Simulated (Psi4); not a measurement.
# Run report: CH₃, single-point calculation

System: CH₃, multiplicity 2.
Method: CAM-B3LYP/def2-SVP, UKS (Psi4 1.11).

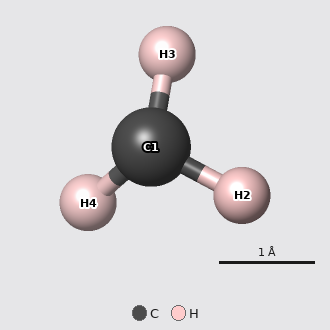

The input geometry (ball-and-stick view, seen at a tilt; atoms are numbered from 1 in the order of the input). Bond lengths as drawn: C–H 1.09 Å.

### Input file (run.py)
```python
import psi4

psi4.set_memory('1600 MB')
psi4.set_num_threads(1)
psi4.set_output_file('ch3.out', False)

molecule = psi4.geometry("""
0 2
C     -0.594400     0.668400    -1.138000
H     -0.892600    -0.313800    -1.503200
H     -0.489400     1.349300    -1.982000
H     -1.343000     1.060700    -0.450400
units angstrom
symmetry c1
""")

options = {'reference': 'uks'}
psi4.set_options(options)

energy_value, wavefunction = psi4.energy("cam-b3lyp/def2-SVP", return_wfn=True)
print(f'total energy {energy_value:.8f} hartree = {energy_value * 27.211386:.5f} eV')
for k, v in sorted(psi4.core.scalar_variables().items()):
    print(f'{k:45s} {v:18.10f}')
```

Hardware: 1 thread of Intel Xeon @ 2.90GHz (Ice Lake), 64 GiB of memory available, shared host.

Run as:
```bash
python run.py
```

### Output
```
Psi4 1.11 release

   => Loading Basis Set <=

    Name: DEF2-SVP
    Role: ORBITAL
    Keyword: BASIS

         ---------------------------------------------------------
                                   SCF
                              UKS Reference
                        1 Threads,   1525 MiB Core
         ---------------------------------------------------------

  ==> Geometry <==

    Molecular point group: c1
    Full point group: C1

    Geometry (in Angstrom), charge = 0, multiplicity = 2:

       Center              X                  Y                   Z               Mass
    ------------   -----------------  -----------------  -----------------  -----------------
         C            0.063179098660    -0.006104584814     0.034990675155    12.000000000000
         H           -0.235020901340    -0.988304584814    -0.330209324845     1.007825032230
         H            0.168179098660     0.674795415186    -0.809009324845     1.007825032230
         H           -0.685420901340     0.386195415186     0.722590675155     1.007825032230

  Running in c1 symmetry.

  Rotational constants: A =      8.88523  B =      8.75293  C =      5.27317 [cm^-1]
  Rotational constants: A = 266372.39161  B = 262406.17508  C = 158085.79138 [MHz]
  Nuclear repulsion =    9.634023218788640

  Charge       = 0
  Multiplicity = 2
  Electrons    = 9
  Nalpha       = 5
  Nbeta        = 4

  ==> Algorithm <==

  SCF Algorithm Type is DF.
  DIIS enabled.
  MOM disabled.
  Fractional occupation disabled.
  Guess Type is SAD.
  Energy threshold   = 1.00e-06
  Density threshold  = 1.00e-06
  Integral threshold = 1.00e-12

  ==> Primary Basis <==

  Basis Set: DEF2-SVP
    Blend: DEF2-SVP
    Number of shells: 15
    Number of basis functions: 29
    Number of Cartesian functions: 30
    Spherical Harmonics?: true
    Max angular momentum: 2

  ==> DFT Potential <==

   => LibXC <=

    Version 7.1.2

   => Composite Functional: CAM-B3LYP <=

    CAM-B3LYP Hyb-GGA Exchange-Correlation Functional

    Deriv               =              1
    GGA                 =           TRUE
    Meta                =          FALSE

    Exchange Hybrid     =           TRUE
    MP2 Hybrid          =          FALSE

   => Exchange Functionals <=

    0.3500         Becke 88 [omega = 0.3300]
    0.4600   Short-range recipe for B88 functional - erf [omega = 0.3300]

   => Exact (HF) Exchange <=

    0.4600            HF,LR [omega = 0.3300]
    0.1900               HF

   => Correlation Functionals <=

    0.1900   Vosko, Wilk & Nusair (VWN5)
    0.8100   Lee, Yang & Parr

   => LibXC Density Thresholds  <==

    XC_HYB_GGA_XC_CAM_B3LYP:  1.00E-14

   => Molecular Quadrature <=

    Radial Scheme          =       TREUTLER
    Pruning Scheme         =           NONE
    Nuclear Scheme         =       TREUTLER

    Blocking Scheme        =         OCTREE
    BS radius alpha        =              1
    Pruning alpha          =              1
    Radial Points          =             75
    Spherical Points       =            302
    Total Points           =          87838
    Total Blocks           =            713
    Max Points             =            256
    Max Functions          =             29
    Weights Tolerance      =       1.00E-15

   => Loading Basis Set <=

    Name: (DEF2-SVP AUX)
    Role: JKFIT
    Keyword: DF_BASIS_SCF

  ==> Integral Setup <==

  DFHelper Memory: AOs need 0.003 GiB; user supplied 1.044 GiB.
  SCF_SUBTYPE=INCORE selected. In-core MEM_DF algorithm will be used.
  Using in-core AOs.

  ==> MemDFJK: Density-Fitted J/K Matrices <==

    J tasked:                   Yes
    K tasked:                   Yes
    wK tasked:                  Yes
    Omega:                3.300E-01
    Memory [MiB]:              1069
    Algorithm:                 Core
    Schwarz Cutoff:           1E-12
    Mask sparsity (%):       0.0000
    Fitting Condition:        1E-10

   => Auxiliary Basis Set <=

  Basis Set: (DEF2-SVP AUX)
    Blend: DEF2-UNIVERSAL-JKFIT
    Number of shells: 43
    Number of basis functions: 129
    Number of Cartesian functions: 149
    Spherical Harmonics?: true
    Max angular momentum: 4

  Cached 100.0% of DFT collocation blocks in 0.073 [GiB].

  Minimum eigenvalue in the overlap matrix is 1.8235991311E-02.
  Reciprocal condition number of the overlap matrix is 4.0982090510E-03.
    Using symmetric orthogonalization.

  ==> Pre-Iterations <==

  SCF Guess: Superposition of Atomic Densities via on-the-fly atomic UHF (no occupation information).

   -------------------------
    Irrep   Nso     Nmo
   -------------------------
     A         29      29
   -------------------------
    Total      29      29
   -------------------------

  ==> Iterations <==

                           Total Energy        Delta E     RMS |[F,P]|

   @DF-UKS iter SAD:   -39.26234003633955   -3.92623e+01   0.00000e+00
   @DF-UKS iter   1:   -39.70244429510027   -4.40104e-01   1.16462e-02 DIIS/ADIIS
   @DF-UKS iter   2:   -39.73452907925395   -3.20848e-02   8.36311e-03 DIIS/ADIIS
   @DF-UKS iter   3:   -39.76751459885031   -3.29855e-02   3.64123e-04 DIIS/ADIIS
   @DF-UKS iter   4:   -39.76761982746326   -1.05229e-04   8.88003e-05 DIIS
   @DF-UKS iter   5:   -39.76762727024432   -7.44278e-06   2.91094e-05 DIIS
   @DF-UKS iter   6:   -39.76762856993313   -1.29969e-06   7.21541e-06 DIIS
   @DF-UKS iter   7:   -39.76762865321218   -8.32791e-08   8.96293e-07 DIIS
  Energy and wave function converged.

  ==> Post-Iterations <==

   Electrons on quadrature grid:
      Nalpha   =    4.9999995349 ; deviation = -4.651e-07
      Nbeta    =    4.0000003756 ; deviation = 3.756e-07
      Ntotal   =    8.9999999105 ; deviation = -8.946e-08

   @Spin Contamination Metric:   2.402184941E-03
   @S^2 Expected:                7.500000000E-01
   @S^2 Observed:                7.524021849E-01
   @S   Expected:                5.000000000E-01
   @S   Observed:                5.000000000E-01

    Orbital Energies [Eh]
    ---------------------

    Alpha Occupied:

       1A    -10.277360     2A     -0.762396     3A     -0.473015
       4A     -0.470587     5A     -0.328442

    Alpha Virtual:

       6A      0.123458     7A      0.186351     8A      0.186505
       9A      0.476517    10A      0.479548    11A      0.518831
      12A      0.641552    13A      0.709147    14A      0.734471
      15A      0.735331    16A      1.215704    17A      1.220370
      18A      1.597288    19A      1.599354    20A      1.729201
      21A      1.734787    22A      2.011633    23A      2.016348
      24A      2.219759    25A      2.491613    26A      2.497523
      27A      2.759171    28A      2.963428    29A      2.971257

    Beta Occupied:

       1A    -10.261576     2A     -0.724717     3A     -0.460836
       4A     -0.458376

    Beta Virtual:

       5A     -0.026367     6A      0.129335     7A      0.195174
       8A      0.195280     9A      0.482911    10A      0.486181
      11A      0.588733    12A      0.659367    13A      0.724818
      14A      0.747416    15A      0.748312    16A      1.238387
      17A      1.243273    18A      1.598905    19A      1.639329
      20A      1.733196    21A      1.738733    22A      2.039452
      23A      2.044304    24A      2.258327    25A      2.518904
      26A      2.524717    27A      2.777131    28A      2.981964
      29A      2.989726

    Final Occupation by Irrep:
              A
    DOCC [     4 ]
    SOCC [     1 ]
    NA   [     5 ]
    NB   [     4 ]

  @DF-UKS Final Energy:   -39.76762865321218

   => Energetics <=

    Nuclear Repulsion Energy =              9.6340232187886397
    One-Electron Energy =                 -71.4865958808591415
    Two-Electron Energy =                  26.6616676261075121
    DFT Exchange-Correlation Energy =      -4.5767236172491996
    Empirical Dispersion Energy =           0.0000000000000000
    VV10 Nonlocal Energy =                  0.0000000000000000
    Total Energy =                        -39.7676286532121850

  UHF NO Occupations:
  HONO-2 :    3  A 1.9996758
  HONO-1 :    4  A 1.9994392
  HONO-0 :    5  A 1.0000000
  LUNO+0 :    6  A 0.0005608
  LUNO+1 :    7  A 0.0003242
  LUNO+2 :    8  A 0.0003162
  LUNO+3 :    9  A 0.0000001

Computation Completed

Properties will be evaluated at   0.000000,   0.000000,   0.000000 [a0]

Properties computed using the SCF density matrix

 Multipole Moments:

 ------------------------------------------------------------------------------------
     Multipole            Electronic (a.u.)      Nuclear  (a.u.)        Total (a.u.)
 ------------------------------------------------------------------------------------

 L = 1.  Multiply by 2.5417464519 to convert [e a0] to [Debye]
 Dipole X            :          0.4841753           -0.7052233           -0.2210480
 Dipole Y            :         -0.0477265            0.0681411            0.0204146
 Dipole Z            :          0.2693562           -0.3905760           -0.1212198
 Magnitude           :                                                    0.2529293

 ------------------------------------------------------------------------------------

	total time  =          2 seconds =       0.03 minutes
```

### Summary

```tsv
quantity	value
outcome	converged
total energy	−39.767629 hartree
basis functions	29
⟨S²⟩	0.752
dipole moment	0.64 D
wall time	3.9 s
peak memory	0.28 GiB
```
